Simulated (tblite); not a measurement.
Frequency calculation of AsH3

The run: frequency calculation of AsH3 (arsine). Method and program: GFN2-xTB harmonic vibrations, gas phase (tblite 0.8.0).

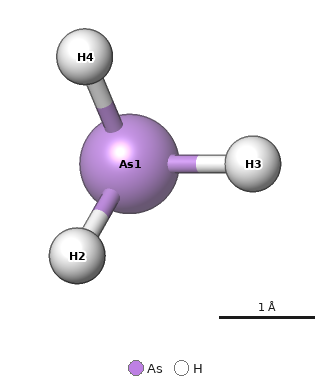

The structure (ball-and-stick view, seen at a tilt; atoms are numbered from 1 in the order of the input).

Input file
```
{"job": {"kind": "ir", "xc": "GFN2-xTB", "basis": "xTB"}, "charge": 0, "multiplicity": 1}
As     0.010748    -0.010955     0.644578
H     -0.721271    -0.966331    -0.243758
H     -0.477284     1.120899    -0.203284
H      1.208274    -0.134067    -0.243244
```

The first line tells a small driver script what to run in tblite; the rest is the geometry in Å.

Machine: 1 CPU thread, shared host.

Launch command:
```bash
OMP_NUM_THREADS=1 python <driver script> task.json out
```

Log
```
mode    cm-1     km/mol
  1    1002.2    245.56
  2    1031.2     96.62
  3    1031.3     96.65
  4    1966.1    868.85
  5    1966.9    868.98
  6    1977.5    337.55
ZPE 53.683  H(298)-E 63.872  G(298)-E -2.404 kJ/mol  S 222.29 J/(mol K)
```

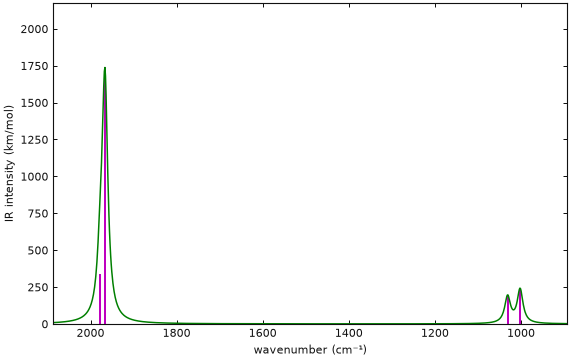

Harmonic infrared spectrum, unscaled: sticks (degenerate modes added up, dark ones marked on the axis) with a Lorentzian envelope of 16 cm⁻¹ full width, scaled to the tallest stick. 6 modes from 1002 to 1978 cm⁻¹, none imaginary. The strongest line is at 1966 cm⁻¹ (1738 km/mol). All modes, in cm⁻¹ (km/mol): 1002 (246), 1031 (97), 1031 (97), 1966 (869), 1967 (869), 1978 (338).

Results in brief

- outcome: converged
- total energy: −105.5846 eV
- zero-point energy: 12.8310 kcal/mol
- peak memory: 0.19 GiB

Run time: the GFN2-xTB harmonic vibrations run behind this (4 atoms in its input) took 0.05 s of wall time on one thread of Arm Neoverse V2. The machine was shared, so the time is rough.
